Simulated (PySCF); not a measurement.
**What a change does: NMR shielding calculation on C5H5Cl**

System: C5H5Cl.
Method of the first run: GIAO PBE0/cc-pVDZ NMR shielding, non-relativistic, gas phase (PySCF 2.14.0).

The geometry comes from this level: PBE0-D3(BJ)/def2-SVP. Text and figures count atoms from 1; the logs count them from 0 in places.

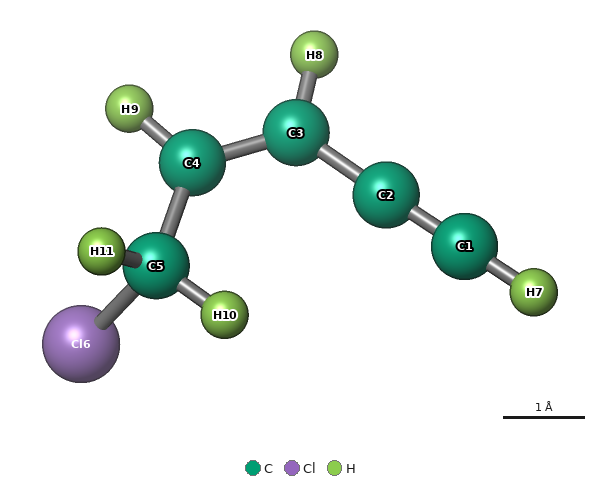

Figure 1. The structure (ball-and-stick view, seen at a tilt; atoms are numbered from 1 in the order of the input).

### Input, the first run
```
{"job": {"kind": "nmr", "xc": "PBE0", "basis": "cc-pVDZ", "pop": true}, "charge": 0, "multiplicity": 1}
C      2.125582    -0.838589    -1.117227
C      1.500794    -0.152671    -0.333577
C      0.798093     0.667336     0.592427
C     -0.534406     0.649489     0.777372
C     -1.475619    -0.231588     0.041752
Cl    -2.668981     0.750560    -0.877545
H      2.676186    -1.444575    -1.812446
H      1.405920     1.353693     1.191643
H     -0.972651     1.329577     1.513662
H     -0.951893    -0.875523    -0.676135
H     -2.060246    -0.857979     0.730632
```

The first line tells a small driver script what to run in PySCF; the rest is the geometry in Å.

Hardware: 1 CPU thread, shared host.

### Output (the first run)
```
coarse grid: 10160 points
cycle   1  E = -653.2297968000  dE =  7.115e-01  |g| = 3.128e-01  |ddm| = 6.556e+00
cycle   2  E = -653.2371679886  dE = -7.371e-03  |g| = 2.770e-01  |ddm| = 1.280e+00
cycle   3  E = -653.2576654865  dE = -2.050e-02  |g| = 7.613e-02  |ddm| = 6.196e-01
cycle   4  E = -653.2590621726  dE = -1.397e-03  |g| = 3.173e-02  |ddm| = 1.528e-01
cycle   5  E = -653.2592956366  dE = -2.335e-04  |g| = 1.237e-02  |ddm| = 5.360e-02
cycle   6  E = -653.2593289332  dE = -3.330e-05  |g| = 4.404e-03  |ddm| = 2.040e-02
cycle   7  E = -653.2593336883  dE = -4.755e-06  |g| = 1.074e-03  |ddm| = 6.538e-03
final grid: 94648 points
cycle   8  E = -653.2754484797  dE = -1.942e-05  |g| = 5.621e-03  |ddm| = 5.427e-02
cycle   9  E = -653.2754456854  dE =  2.794e-06  |g| = 6.616e-03  |ddm| = 2.266e-02
cycle  10  E = -653.2754568028  dE = -1.112e-05  |g| = 1.547e-03  |ddm| = 1.189e-02
cycle  11  E = -653.2754574684  dE = -6.656e-07  |g| = 2.118e-04  |ddm| = 2.650e-03
cycle  12  E = -653.2754574794  dE = -1.094e-08  |g| = 7.883e-05  |ddm| = 4.617e-04
cycle  13  E = -653.2754574806  dE = -1.202e-09  |g| = 3.943e-05  |ddm| = 1.491e-04
cycle  14  E = -653.2754574810  dE = -3.702e-10  |g| = 1.292e-05  |ddm| = 6.281e-05
converged SCF energy = -653.2754574810

GIAO shielding tensors (ppm)
atom      isotropic    diamagn.    paramagn.     s11        s22        s33       span
  0 C      107.575     268.177    -160.602     55.865     68.678    198.182    142.317
  1 C      121.456     246.713    -125.256     30.405     36.474    297.490    267.085
  2 C       83.904     257.661    -173.756    -10.710     96.137    166.286    176.995
  3 C       53.131     252.646    -199.515    -65.958     62.876    162.476    228.434
  4 C      151.189     245.565     -94.376    125.654    148.755    179.160     53.506
  5 Cl     864.223    1145.242    -281.019    701.121    796.654   1094.895    393.774
  6 H       28.037      34.046      -6.009     24.407     25.024     34.680     10.273
  7 H       25.723      28.264      -2.541     22.317     26.491     28.363      6.045
  8 H       25.225      29.588      -4.364     22.297     24.567     28.810      6.513
  9 H       26.774      30.619      -3.845     21.752     25.421     33.148     11.396
 10 H       27.535      28.094      -0.559     22.130     26.757     33.717     11.588
```

The second run used a changed input.

### The two runs side by side

| quantity | the first run | the second run |
| --- | --- | --- |
| outcome | converged | converged |
| total energy (hartree) | −653.275457 | −652.310180 |
| HOMO (eV) | −7.16 | −7.42 |
| LUMO (eV) | −1.22 | −1.36 |
| dipole moment (D) | 1.81 | 2.22 |
| shielding of C1 (ppm) | 107.6 | 90.8 |
| shielding of C2 (ppm) | 121.5 | 108.1 |
| shielding of C3 (ppm) | 83.9 | 69.1 |
| shielding of C4 (ppm) | 53.1 | 39.9 |
| shielding of C5 (ppm) | 151.2 | 145.4 |
| shielding of Cl6 (ppm) | 864.2 | 872.2 |
| shielding of H9 (ppm) | 25.2 | 26.8 |
| SCF iterations | 14 | 14 |
| basis functions | 113 | 68 |
| wall time (shared host) | 19 s | 9.5 s |

Which change of the input explains these differences?

The change (lines with − go, lines with + come):
```diff
-"basis": "cc-pVDZ"
+"basis": "pcSseg-0"
```

The total energy of the second run is 605.7 kcal/mol higher, which measures the change of settings and not a stability. The HOMO goes from −7.16 to −7.42 eV. The LUMO goes from −1.22 to −1.36 eV. The dipole moment goes from 1.81 to 2.22 D. Of all shieldings, the largest change is that of C1, by −16.8 ppm. The number of SCF iterations is the same. The basis functions go from 113 to 68.

### Output (the second run)
```
coarse grid: 10160 points
cycle   1  E = -652.2657698474  dE =  5.969e-01  |g| = 2.505e-01  |ddm| = 3.564e+00
cycle   2  E = -652.2670166059  dE = -1.247e-03  |g| = 2.708e-01  |ddm| = 8.465e-01
cycle   3  E = -652.2856983705  dE = -1.868e-02  |g| = 6.297e-02  |ddm| = 3.820e-01
cycle   4  E = -652.2864661417  dE = -7.678e-04  |g| = 3.559e-02  |ddm| = 9.242e-02
cycle   5  E = -652.2867616185  dE = -2.955e-04  |g| = 1.226e-02  |ddm| = 3.660e-02
cycle   6  E = -652.2867954020  dE = -3.378e-05  |g| = 3.875e-03  |ddm| = 1.301e-02
cycle   7  E = -652.2867991736  dE = -3.772e-06  |g| = 7.004e-04  |ddm| = 4.393e-03
final grid: 94648 points
cycle   8  E = -652.3101761999  dE = -1.642e-05  |g| = 3.561e-03  |ddm| = 1.989e-02
cycle   9  E = -652.3101755608  dE =  6.390e-07  |g| = 3.917e-03  |ddm| = 7.643e-03
cycle  10  E = -652.3101792844  dE = -3.724e-06  |g| = 1.038e-03  |ddm| = 4.818e-03
cycle  11  E = -652.3101795664  dE = -2.821e-07  |g| = 1.741e-04  |ddm| = 1.239e-03
cycle  12  E = -652.3101795724  dE = -5.953e-09  |g| = 9.258e-05  |ddm| = 2.662e-04
cycle  13  E = -652.3101795742  dE = -1.859e-09  |g| = 4.006e-05  |ddm| = 1.038e-04
cycle  14  E = -652.3101795747  dE = -4.144e-10  |g| = 2.983e-06  |ddm| = 3.893e-05
converged SCF energy = -652.3101795747

GIAO shielding tensors (ppm)
atom      isotropic    diamagn.    paramagn.     s11        s22        s33       span
  0 C       90.805     270.468    -179.663     31.970     47.310    193.135    161.165
  1 C      108.123     280.032    -171.909      7.515     16.222    300.632    293.116
  2 C       69.069     254.896    -185.827    -39.220     81.833    164.595    203.816
  3 C       39.867     257.971    -218.104    -90.884     48.566    161.919    252.803
  4 C      145.415     248.992    -103.577    116.437    145.072    174.737     58.300
  5 Cl     872.158    1144.509    -272.351    702.441    817.594   1096.439    393.997
  6 H       29.220      29.214       0.005     25.839     26.381     35.438      9.600
  7 H       27.167      26.494       0.673     24.082     27.922     29.497      5.415
  8 H       26.846      29.542      -2.695     24.620     26.310     29.609      4.989
  9 H       28.376      30.586      -2.210     22.768     27.884     34.477     11.709
 10 H       29.012      30.228      -1.216     23.195     28.360     35.482     12.287
```
